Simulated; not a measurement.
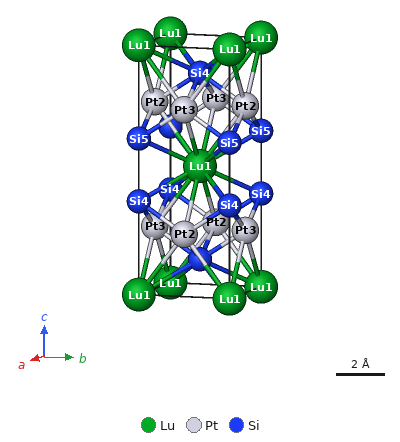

Figure 1. The structure as given in the input (ball-and-stick view of the cell 2 times as large as that of the calculation, set on its symmetry axes, seen slightly off an axis; atoms are numbered from 1 in the order of the input). An atom can appear more than once, as a periodic image.

Single-point calculation of LuPt2Si2

The run: single-point calculation of LuPt2Si2 (I4/mmm, 5 atoms in the cell). Method and program: DFT PBEsol, scalar-relativistic, plane waves, PAW, no spin polarisation.

The structure was built on a prototype by a generator; it need not be a known phase. Figures and captions count atoms from 1; the log counts them from 0 in places.

### The input
```yaml
crystal:
  lattice:
    - [-2.00294638, 2.00294638, 5.24533978]
    - [2.00294638, -2.00294638, 5.24533978]
    - [2.00294638, 2.00294638, -5.24533978]
  atoms:
    - { symbol: Lu, position: [0.0, 0.0, 0.0] }
    - { symbol: Pt, position: [0.75, 0.25, 0.5] }
    - { symbol: Pt, position: [0.25, 0.75, 0.5] }
    - { symbol: Si, position: [0.374, 0.374, 0.0] }
    - { symbol: Si, position: [0.626, 0.626, 0.0] }
basis:
  ecutwfc: 420
kpoints:
  mp_grid: { grid: [6, 6, 6] }
hamiltonian:
  xc: pbesol
scf:
  occupations: { method: gaussian, width: 0.1 }
output:
  forces: true
  stress: true
  eigenvalues: true
```

Run on 8 threads of AMD EPYC (Zen 3), 64 GiB of memory available, shared host.

Launch command:
```bash
dft run input.yaml --threads 8 --pin off --max-ram 14336MiB --backend cpu --events-out ev --progress --plain --runs-dir out
```

### What the program printed
```
basis.fft_grid_basis auto: the FFT boxes are laid along the combinations [[1, 0, 1], [0, 1, 1], [0, 0, 1]] of the cell's own vectors, 4.006, 4.006 and 5.961 Å long. The dense box has 27×27×40 points. Along the cell's own vectors, as sized, it would have 40×40×40, 2.19 times as many. Of the 16 symmetry operations that the crystal satisfies within crystal.symmetry.tolerance (time reversal apart; of a slab, those that keep its plane) the dense box along the cell's own vectors carries 16, and the one as laid loses 12 of those. basis.fft_grid_basis: typed keeps the cell's own vectors: state it where this run's energies or levels are differenced outside the engine with another run's, or held beside a run that keeps those vectors.
Engine: dft, x86_64-unknown-linux-gnu
Pseudopotentials: kind: paw
Pseudopotential: Lu, paw, valence charge 25, recommended cutoff 420 eV (normal), Lu.paw
Pseudopotential: Pt, paw, valence charge 18, recommended cutoff 420 eV (normal), Pt.paw
Pseudopotential: Si, paw, valence charge 4, recommended cutoff 420 eV (normal), Si.paw
Functional definition: PBEsol
  exchange = pbesol_x
  correlation = pbesol_c
Crystal: 5 atoms, lattice volume = 84.173 Å³
Basis set: ecut = 420 eV, 1637 PW (Γ), FFT grids on a1+a3, a2+a3, a3, exchange–correlation on 54×54×80 points (8 copies of the dense FFT grid, shifted against one another)
Bands: 42, of which v1, the nominal top of the filled ones, is band 35 counted from 1 (34 counted from 0)
Symmetry: 16 space group operations
Space group: I4/mmm (ITA 139), of the structure as read, at distance tolerance 4.4e-5 Å
k-points: 30 of 216
Non-local potential: Lu, projectors of the file, l = 0: 3, l = 1: 2, l = 2: 2, l = 3: 3
Non-local potential: Pt, projectors of the file, l = 0: 3, l = 1: 2, l = 2: 2, l = 3: 1
Non-local potential: Si, projectors of the file, l = 0: 2, l = 1: 2, l = 2: 2
PAW form: soft (Blöchl's): semilocal exchange-correlation on the pseudo side does not see the compensation charge
PAW frozen core: Lu, regenerated for the run's functional, and the local potential with it (the file was generated under x = pbe(κ = 0.804, μ = 0.2195149727645171), c = pbe(β = 0.06672455060314922))
PAW frozen core: Pt, regenerated for the run's functional, and the local potential with it (the file was generated under x = pbe(κ = 0.804, μ = 0.2195149727645171), c = pbe(β = 0.06672455060314922))
PAW frozen core: Si, regenerated for the run's functional, and the local potential with it (the file was generated under x = pbe(κ = 0.804, μ = 0.2195149727645171), c = pbe(β = 0.06672455060314922))
PAW one-centre angular grid: Lu, 590 points (default); XC on 64 Gauss nodes
PAW one-centre angular grid: Pt, 590 points (default); XC on 64 Gauss nodes
PAW one-centre angular grid: Si, 110 points (default); XC on 64 Gauss nodes
Initial density: superposition of atomic densities (neutral atoms: chi_scale 0, normalization atom), corrected by the library's trained network
Initial wavefunctions: pseudopotential atomic-orbital guess
Functional: x = pbesol(κ = 0.804, μ = 0.12345679012345678), c = pbesol(β = 0.046)
SCF iter   1: F=—  HF=-40626.605165 eV  |F-HF|=—  |Δ(HF+E_count)|=         —  Δρ=3.60e-3  dr2=1.19e-2  ethr=1.77e-3  ⟨swp⟩=7.3  Hψ=6047  notcnv=0
preconditioner: auto → Kerker (q_TF=auto, 2.639 Å⁻¹)  [metal: Δε(μ)=0.023 eV  Ē_g=10.744 eV  σ=0.100 eV  W_gap=0.13  n_scr=32 (ndim 8)  ℏωp=28.9 eV  f_vac=0.000  D(μ)=3.48/eV (n_scr^D=32)]
SCF iter   2: F=—  HF=-40626.600723 eV  |F-HF|=—  |Δ(HF+E_count)|=   4.44e-3  Δρ=2.09e-3  dr2=3.91e-3  ethr=1.72e-5  ⟨swp⟩=2.5  Hψ=2792  notcnv=0  defer=2
SCF iter   3: F=—  HF=-40626.599913 eV  |F-HF|=—  |Δ(HF+E_count)|=   8.10e-4  Δρ=4.45e-4  dr2=2.03e-4  ethr=5.66e-6  ⟨swp⟩=2.0  Hψ=1880  notcnv=0  defer=2
SCF iter   4: F=—  HF=-40626.599810 eV  |F-HF|=—  |Δ(HF+E_count)|=   1.03e-4  Δρ=2.70e-4  dr2=7.81e-5  ethr=2.95e-7  ⟨swp⟩=3.0  Hψ=2814  notcnv=0  defer=2
SCF iter   5: F=—  HF=-40626.599752 eV  |F-HF|=—  |Δ(HF+E_count)|=   5.77e-5  Δρ=1.27e-4  dr2=1.13e-5  ethr=1.13e-7  ⟨swp⟩=2.4  Hψ=2201  notcnv=0  defer=2
SCF iter   6: F=—  HF=-40626.599717 eV  |F-HF|=—  |Δ(HF+E_count)|=   3.47e-5  Δρ=2.82e-5  dr2=6.91e-7  ethr=1.63e-8  ⟨swp⟩=2.0  Hψ=2189  notcnv=0  defer=2
SCF iter   7: F=—  HF=-40626.599717 eV  |F-HF|=—  |Δ(HF+E_count)|=   1.05e-7  Δρ=1.09e-5  dr2=1.01e-7  ethr=1.45e-10  ⟨swp⟩=11.8  Hψ=8073  notcnv=0
SCF iter   8: F=-40626.599717 eV  HF=-40626.599717 eV  |F-HF|=1.07e-8  |Δ(HF+E_count)|=   1.93e-8  Δρ=3.36e-6  dr2=1.28e-8  ethr=1.45e-10  ⟨swp⟩=5.3  Hψ=5319  notcnv=0
SCF 1 converged in 8 iterations: F = -40626.599717 eV  dr2 = 1.28e-8
  greatest PAW one-centre occupation: 1.000 electrons in one spin orbital (limit 2), on the Pt atom at site 2 (counted from 0), in its partial waves of l = 0
SCF converged after 8 iterations
Free energy (F): -40626.599717 eV
Harris-Foulkes:  -40626.599717 eV  (|F-HF|=1.07e-8)
Internal energy: -40626.582146 eV  (E = F + TS)
E sigma→0 (E₀):  -40626.590932 eV
Entropy (-TS):   -0.017571 eV (-3.514 meV/atom)
Fermi energy:    17.095868 eV
--- Per-component energies (eV) ---
  E_band       = -364.529509
  E_kinetic    = 1786.586238
  E_local      = -11040.500827  (includes V_loc(G=0)·N_el)
  E_nonlocal   = 1034.417024
  E_hartree    = 4527.801410
  E_xc         = -852.574871
  E_vxc        = -964.020123  (∫ρ·V_xc dr)
  E_paw        = -26885.290782  (= ΣΔE_a)
  E_vpaw       = -236.620649  (= ΣTr[D̂ρ^β])
  E_aug_tail   = 0.000445  (compensation charges beyond the density's cutoff)
  E_ewald      = -9198.850034
  E_core_change = 1.829251  (= ΣΔE_core)
  E_smearing   = -0.017571  (= −TS)
  E_closure    = -0.000000  (closes the sum)
  Σ components = -40626.599717   (vs F -40626.599717, Δ=0.00e0)
--- Forces (eV/Å), atoms counted from 1 ---
  atom   1  Lu     0.00000000     0.00000000     0.00000000
  atom   2  Pt     0.00000000    -0.00000000     0.00000000
  atom   3  Pt     0.00000000     0.00000000     0.00000000
  atom   4  Si     0.00000000     0.00000000     2.29743281
  atom   5  Si     0.00000000     0.00000000    -2.29743281
  max |Σ_I F_I| component: 5.55e-17 eV/Å
--- Stress (GPa, compression-positive) ---
        5.963261       0.000000       0.000000
        0.000000       5.963261       0.000000
        0.000000       0.000000      -8.909151
  P = ⅓ Tr σ = 1.0058 GPa (10.058 kbar)
--- Band table (eV; the first three rows and the last of 30) ---
  k-point 0: bands = ["-82.2781", "-82.2614", "-39.4059", "-36.6194", "-36.6194", "-36.4706", "-36.4325", "-36.4325", "-36.4306", "-10.1243", "-10.0333", "-10.0333", "4.8519", "7.7319", "9.5281", "10.5306", "10.7977", "10.7977", "11.7691", "11.7892", "11.8185", "11.8185", "11.8238", "11.8817", "11.8817", "12.3167", "13.2215", "13.2215", "13.5376", "14.1240", "14.6421", "15.5506", "15.5506", "16.2658", "16.5110", "19.2541", "19.2541", "19.3464", "20.0114", "20.6331", "21.1741", "22.1725"]
  k-point 1: bands = ["-82.2760", "-82.2635", "-39.4053", "-36.6251", "-36.5687", "-36.4854", "-36.4654", "-36.4355", "-36.4280", "-10.1213", "-10.0491", "-10.0469", "5.4184", "7.9593", "9.8956", "10.4015", "11.0313", "11.1817", "11.6647", "11.7380", "11.8073", "11.8093", "11.8222", "11.8646", "11.8795", "11.8813", "12.3566", "13.4032", "13.8828", "14.0028", "14.0969", "14.1043", "15.2298", "16.0764", "16.8787", "17.2418", "19.8562", "20.3083", "20.8443", "21.1067", "21.1430", "22.5205"]
  k-point 2: bands = ["-82.2718", "-82.2677", "-39.4042", "-36.6365", "-36.5902", "-36.4664", "-36.4551", "-36.4452", "-36.4192", "-10.1156", "-10.0773", "-10.0741", "6.6907", "8.3201", "9.4359", "10.2357", "11.1466", "11.5582", "11.7931", "11.8012", "11.8147", "11.8240", "11.8386", "11.8408", "11.8919", "12.1036", "12.1804", "12.6721", "13.3503", "13.4288", "13.9049", "14.1580", "14.5212", "15.3411", "16.9620", "17.0239", "19.3538", "20.3204", "20.7105", "21.4281", "21.4810", "21.6398"]
  k-point 29: bands = ["-82.2781", "-82.2614", "-39.4061", "-36.6194", "-36.6194", "-36.4703", "-36.4325", "-36.4325", "-36.4306", "-10.1303", "-10.0327", "-10.0327", "5.5958", "6.7158", "9.5303", "10.5358", "10.7983", "10.7983", "11.3787", "11.8053", "11.8053", "11.8134", "11.8181", "11.8181", "11.8382", "11.9433", "12.8719", "13.0962", "13.0962", "14.6527", "15.8540", "15.8540", "16.1646", "16.2658", "17.9575", "19.4998", "19.7131", "20.1916", "20.1916", "20.5375", "21.9116", "21.9116"]
```

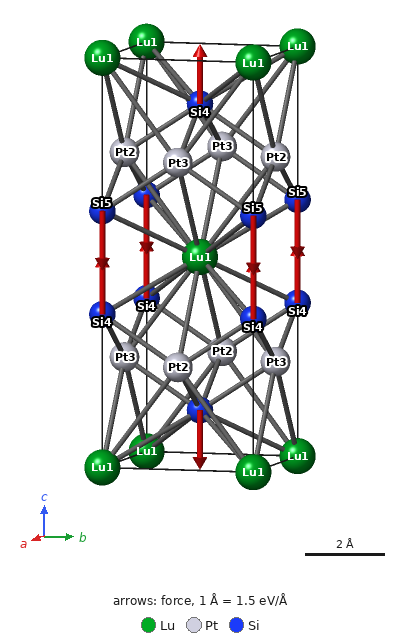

Figure 2. Forces on the atoms as red arrows (ball-and-stick view of the cell 2 times as large as that of the calculation, set on its symmetry axes, seen slightly off an axis; atoms are numbered from 1 in the order of the input). The largest act on Si4, Si5 (2.30 eV/Å). The geometry is not a stationary point of this energy.

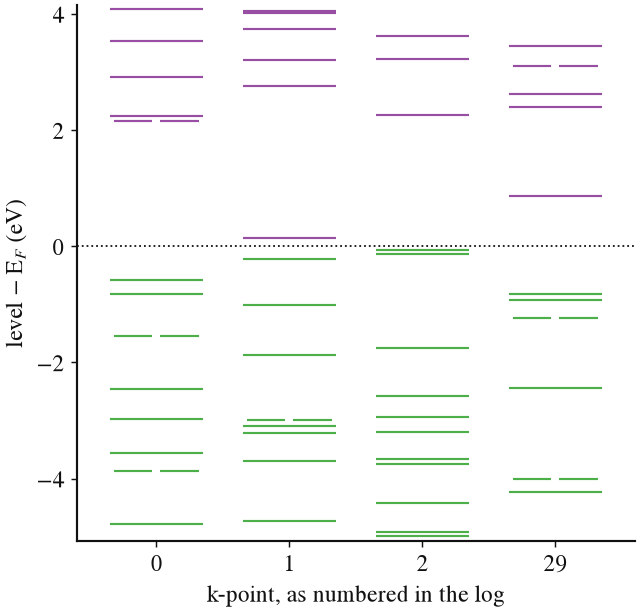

Figure 3. Kohn–Sham levels near the Fermi level (dotted) at the few k-points that the log prints; levels within 0.02 eV of each other stand side by side. The system is metallic on the full mesh.

### Results in brief

| quantity | value |
| --- | --- |
| outcome | converged |
| space group (tolerance 0.01 Å) | I4/mmm (139) |
| electrons treated | 69 |
| free energy | −40626.5997 eV |
| Fermi energy | 17.096 eV |
| gap on the k-point mesh | none (metallic) |
| pressure | 1.01 GPa |
| largest force (length of the vector) | 2.297 eV/Å |
| wall time | 2.1 s (CPU time 11 s) |
| peak memory | 0.55 GiB |

### Notes

Spin–orbit coupling is left out, which matters for Pt.
